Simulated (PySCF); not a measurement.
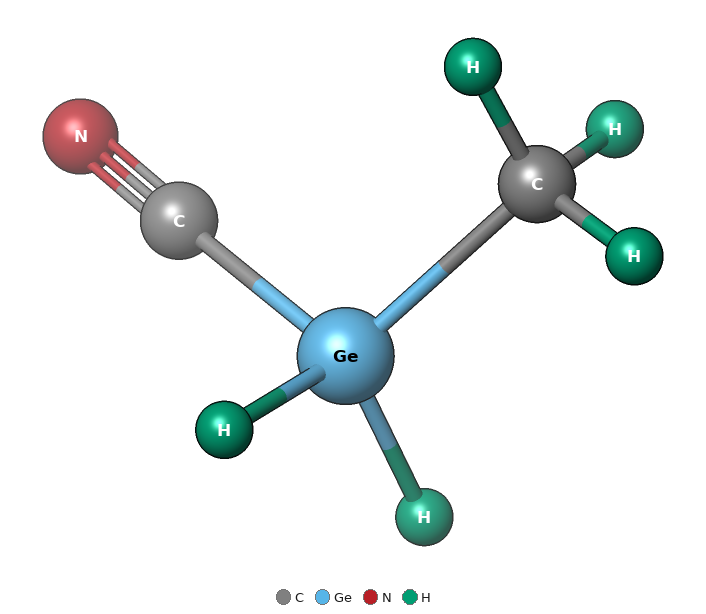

Distant atoms are faded towards the background colour. The geometry was computed by an optimisation with PBE0-D3(BJ)/def2-SVP. No frequency run is at hand to confirm it as a minimum.

### Which symmetry elements does this geometry have?

It has 1 mirror plane, so the point group is Cs. The group has 2 operations. The geometry is achiral, and symmetry allows a dipole moment.

Cost: the PBE0-D3(BJ)/def2-SVP geometry optimisation behind this (9 atoms in its input) took 23 s of wall time on one thread of Arm Neoverse V1, with a peak memory of 0.41 GiB. The host was shared with other jobs.
